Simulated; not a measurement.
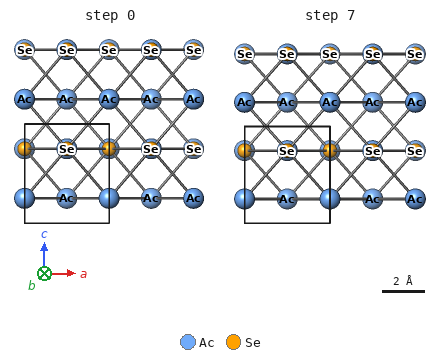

The structure of crystalline AcSe (built on the CrB type) (coarse preliminary run) before (left) and after (right) a relaxation, at one scale.

Style: ball-and-stick. Shown: the conventional cell (2 times the calculation's cell), repeated 2 × 1 × 2 with one cell outlined, along the b axis. Lengths and directions refer to the drawn axes.

Case: volume 29.605 Å^3/atom.

Method: DFT PBEsol, scalar-relativistic, plane waves, PAW. Set-up: plane-wave cutoff 600 eV; k-point mesh 4 × 4 × 4; occupations gaussian; smearing width 0.05 eV; no spin polarisation; cell relaxed at fixed volume; force threshold 0.01 eV/Å; at most 40 steps.

Describe what moved and what it gained.

The largest moves relative to the cell, 0.032 Å, are those of Ac atoms. Largest moves by element: Ac 0.032 Å, Se 0.023 Å. The drawn cell changes at constant volume: a 4.069 → 4.113 Å (+1.1 %), b 12.191 → 12.370 Å (+1.5 %), c 4.774 → 4.655 Å (−2.5 %). Some distances before and after: Ac–Se 3.582 → 3.675 Å, Ac–Se 3.150 → 3.120 Å, Ac–Se 3.148 → 3.139 Å. The space group stays Cmcm (No. 63). Over 5 accepted moves (7 points after the start) the energy falls by 2.2 meV per atom. The largest force component goes from 0.034 to 0.0017 eV/Å. Pressure: −0.95 GPa at the start and −0.17 GPa at the end. The line search rejected the trial step at point 3 of the run. The SCF was repeated once at an unchanged geometry on a basis and grid sized afresh for the cell, which shifted the energy by less than 0.05 meV per atom at most.

Timing: the PBEsol fixed-volume relaxation behind this (4 atoms in its input) took 55 s of wall time on 4 threads (processor not recorded). The program was a development build.
